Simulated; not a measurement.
# Ti(0001) / 1 layer Ag(111) / Ti(0001): conductance against the span of the transmission's k-mesh, part 2 of 2

Aim: how far does the span of the transmission's k-mesh move the conductance of Ti(0001) / 1 layer Ag(111) / Ti(0001), and what does each rung cost?

unnamed code; plane-wave DFT, PBE, PAW files; ballistic transport by layer matching (Landauer), zero bias.

So far, junction conductance per cell (G₀): step 4 (rung 3) 0.144; step 5 (rung 4) 0.148. Also lead conductance per cell (G₀): step 4 0.640; step 5 0.650.

## 6. Rung 5

This rung of a ladder sets the span of the transmission's k-mesh to 100 Å.

Contents of input.yaml:

```yaml
crystal:
  lattice:
    - [2.95, 0.0, 0.0]
    - [-1.475, 2.5547749412, 0.0]
    - [1.475, -0.8515916471, 21.0072066128]
  atoms:
    - { symbol: Ti, position: [0.3147444744, 0.6852555256, 0.0557665768] }
    - { symbol: Ti, position: [0.6109000899, 0.3890999101, 0.1672997303] }
    - { symbol: Ti, position: [0.2403890387, 0.7596109613, 0.2788328838] }
    - { symbol: Ti, position: [0.5365446542, 0.4634553458, 0.3903660373] }
    - { symbol: Ag, position: [0.8333333333, 0.1666666667, 0.5] }
    - { symbol: Ti, position: [0.4634553458, 0.5365446542, 0.6096339627] }
    - { symbol: Ti, position: [0.7596109613, 0.2403890387, 0.7211671162] }
    - { symbol: Ti, position: [0.3890999101, 0.6109000899, 0.8327002697] }
    - { symbol: Ti, position: [0.6852555256, 0.3147444744, 0.9442334232] }
kpoints:
  mp_grid: { grid: [12, 12, 2] }
hamiltonian:
  xc: pbe
scf:
  occupations: { method: fermi_dirac, width: 0.1 }
output:
  transmission:
    leads: [[0, 2]]
    kmesh: [40, 40]
    e_range: [-0.27, 0.27]
    de: 0.036
```

Command:

```bash
$ dft run input.yaml --threads 4 --pin off --max-ram 8192MiB --backend cpu --events-out ev --progress --plain --runs-dir out
```

Numbers of over 12 decimals in the logs are rounded to 6 here.

What it wrote:

```text
[...]
Crystal: 9 atoms, lattice volume = 158.323 Å³
Basis set: ecut = 420 eV, 3041 PW (Γ)
Bands: 69, of which v1, the nominal top of the filled ones, is band 58 counted from 1 (57 counted from 0)
Symmetry: 2 space group operations
k-points: 86 of 288 (time reversal used)
[...]
--- Transmission ---
  basis      : 61 plane waves across, 27 finite elements along
  points     : 421, standing for a mesh of 40 x 40
[...]
filled         : 41.7 meV under the level at which it is neutral
    channels       : 6.275000e-1 a spin
[...]
slowest decay  : 0.0159 /Å at (0.2500, 0.2000)
  junction   : crystal 0 to crystal 0, 0.70 to 17.02 Å
    transmission   : 1.451632e-1 a spin
[...]
resistance     : 5.0167e-3 Ω µm² beyond half of each lead's own
[key lines of the parts left out:]
SCF converged after 8 iterations
Free energy (F): -27587.765648 eV
Fermi energy:    13.589313 eV
```

Elapsed: 3.9 min, on 4 threads of Arm Neoverse V2, shared host; peak memory 0.93 GiB.

This step gave:

* ballistic conductance of the lead: 6.58e14 S/m²
* estimated errors of the lead's conductance: 0, 3.6, 4.9 % (band edges, k-mesh, distance from neutral)
* lead conductance per cell: 0.6400 G₀
* conductance of the junction: 1.53e14 S/m²
* junction conductance per cell: 0.1488 G₀
* estimated errors of the junction's conductance: 0.2, 0.1, 5, 47.6, 4.5 % (energy step, band edges, k-mesh, leads' steps, distance from neutral)
* area resistance that the stack adds (contact term taken off, spin by spin): 5.017 fΩ m²

Per spin. Table of transmission, zone mean by energy, zero at the Fermi level:

```csv
energy (eV),"transmission, zone mean"
-0.270,0.136
-0.234,0.150
-0.198,0.160
-0.162,0.169
-0.126,0.167
-0.090,0.159
-0.054,0.159
-0.018,0.154
0.018,0.145
0.054,0.140
0.090,0.134
0.126,0.135
0.162,0.134
0.198,0.127
0.234,0.139
0.270,0.169
```

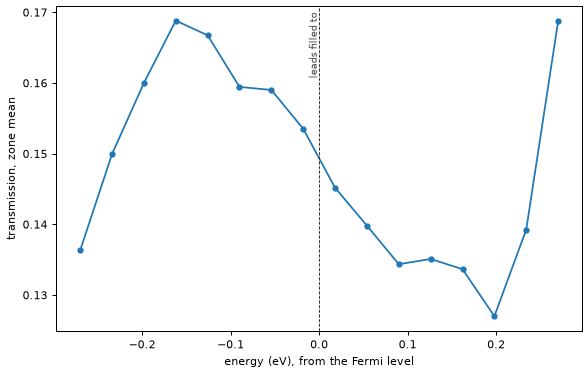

Transmission, zone mean, plotted against energy.

The conductance of the junction is 1.5e14 S/m², 0.59 % over the 1.5e14 S/m² of the last finished run, within the error estimates, leads' steps apart, of 16 and 5 %. The estimate from the leads' steps, 48 %, is larger still.

## 7. Rung 6

This rung of a ladder sets the span of the transmission's k-mesh to 150 Å.

Changes to input.yaml since step 6:

```diff
@@ -24,3 +24,3 @@
     leads: [[0, 2]]
-    kmesh: [40, 40]
+    kmesh: [60, 60]
     e_range: [-0.27, 0.27]
```

What it wrote:

```text
[...]
Crystal: 9 atoms, lattice volume = 158.323 Å³
Basis set: ecut = 420 eV, 3041 PW (Γ)
Bands: 69, of which v1, the nominal top of the filled ones, is band 58 counted from 1 (57 counted from 0)
Symmetry: 2 space group operations
k-points: 86 of 288 (time reversal used)
[...]
--- Transmission ---
  basis      : 61 plane waves across, 27 finite elements along
  points     : 931, standing for a mesh of 60 x 60
[...]
filled         : 41.6 meV under the level at which it is neutral
    channels       : 6.450000e-1 a spin
[...]
slowest decay  : 0.0159 /Å at (0.2500, 0.2000)
  junction   : crystal 0 to crystal 0, 0.70 to 17.02 Å
    transmission   : 1.457163e-1 a spin
[...]
resistance     : 5.0308e-3 Ω µm² beyond half of each lead's own
[key lines of the parts left out:]
SCF converged after 8 iterations
Free energy (F): -27587.765648 eV
Fermi energy:    13.589313 eV
```

It took 7.9 min on 4 threads; peak memory 0.93 GiB; 27 min of CPU time.

This step gave:

| Quantity | Value |
| --- | --- |
| ballistic conductance of the lead | 6.59e14 S/m² |
| estimated errors of the lead's conductance | 0, 1.6, 5.1 % (band edges, k-mesh, distance from neutral) |
| lead conductance per cell | 0.6406 G₀ |
| junction conductance per cell | 0.1485 G₀ |
| estimated errors of the junction's conductance | 0.3, 0.5, 1.7, 47.7, 3.9 % (energy step, band edges, k-mesh, leads' steps, distance from neutral) |
| area resistance that the stack adds (contact term taken off, spin by spin) | 5.031 fΩ m² |

The conductance of the junction is 1.5e14 S/m², 0.19 % under the 1.5e14 S/m² of the last finished run, within the error estimates, leads' steps apart, of 5 and 3.9 %. The estimate from the leads' steps, 48 %, is larger still.

## 8. All levels side by side

Times are for 4 threads of Arm Neoverse V2, shared host. The runs compared:

```csv
no.,rung (Å),conductance of the junction (S/m²),"area resistance that the stack adds (contact term taken off, spin by spin) (fΩ m²)",time,memory (GiB)
1,35,1.48e14,5.216,48 s,0.93
2,60,1.52e14,5.078,1.7 min,0.93
3,100,1.53e14,5.017,3.9 min,0.93
4,150,1.53e14,5.031,7.9 min,0.93
```

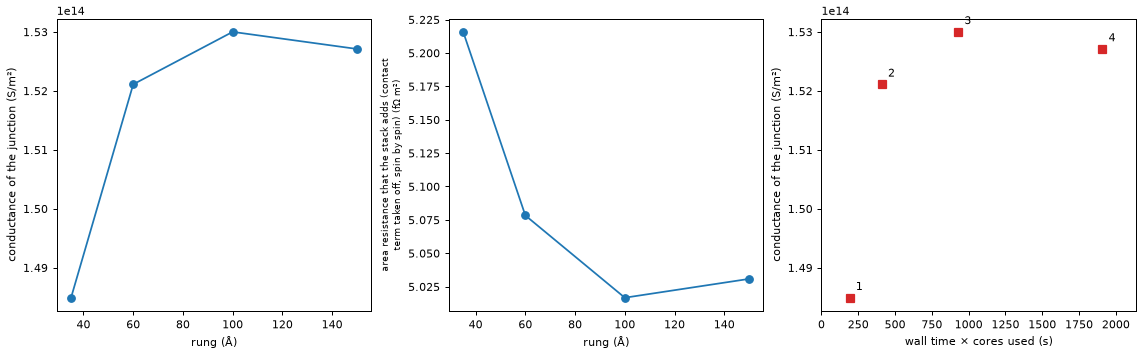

The series as plots; the last panel sets the first result against cost, with the runs numbered as in the table.

The runs together. Transmission, zone mean against energy, zero at the Fermi level:

```csv
energy (eV),35,60,100,150
-0.270,0.177,0.150,0.136,0.142
-0.234,0.157,0.152,0.150,0.152
-0.198,0.128,0.178,0.160,0.161
-0.162,0.155,0.173,0.169,0.170
-0.126,0.152,0.171,0.167,0.167
-0.090,0.171,0.156,0.159,0.161
-0.054,0.147,0.147,0.159,0.155
-0.018,0.144,0.149,0.154,0.153
0.018,0.146,0.152,0.145,0.146
0.054,0.145,0.148,0.140,0.140
0.090,0.118,0.137,0.134,0.138
0.126,0.117,0.135,0.135,0.132
0.162,0.121,0.135,0.134,0.132
0.198,0.123,0.131,0.127,0.130
0.234,0.179,0.139,0.139,0.140
0.270,0.164,0.175,0.169,0.166
```

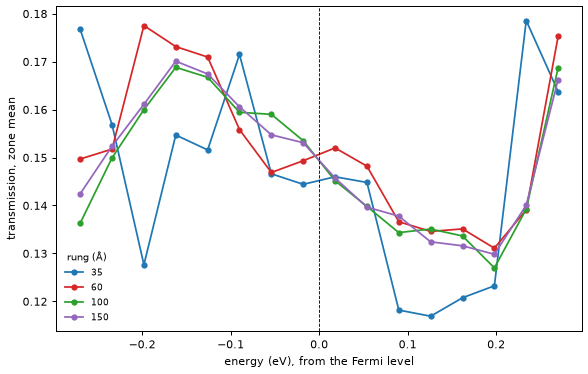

Transmission, zone mean against energy.

## 9. What came out

| Item | Value |
| --- | --- |
| conductance, span of the transmission's k-mesh 35 | 0.1485×10¹⁵ S/m² |
| conductance, span of the transmission's k-mesh 60 | 0.1521×10¹⁵ S/m² |
| conductance, span of the transmission's k-mesh 100 | 0.153×10¹⁵ S/m² |
| conductance, span of the transmission's k-mesh 150 | 0.1527×10¹⁵ S/m² |

In words: Over the ladder the conductance spans 281 %. Distance from the last rung (150, 7.9 min): 10: 74 % in 1.9 min; 20: 1.8 % in 34 s; 35: 2.8 % in 48 s; 60: 0.39 % in 1.7 min; 100: 0.19 % in 3.9 min. From 60 on, every rung lies within 2 % of the last, at 21 % of its time. The area resistance, a difference of two terms and so more sensitive, spans 5.02 to 5.22 fΩ m² over the rungs at advised settings. The last rung is a reference, not a proven limit, and errors from the settings that all rungs share don't show in this ladder. Among the rungs at advised settings, a lead's potential steps by up to 58 meV from period to period, which the log calls too much, so longer leads could move the result. Among the rungs at advised settings, the program's error estimates for the conductances, leads' steps apart, run from 3.9 to 45 %. Among the rungs at advised settings, the program's estimate of the error from the leads' steps alone runs to 49 %. Ag(111) is stretched by 2.1 % in plane to fit Ti(0001).

[Logs are printed without paths, hosts, clocks, repeated set-up lines and the standing remarks that a program may print on its own settings, such as how far it seeks lower states.]

[Hosts, paths, dates, database ids (printed as entryN), source tags and the programs' standing remarks are cut or masked in the printed files.]
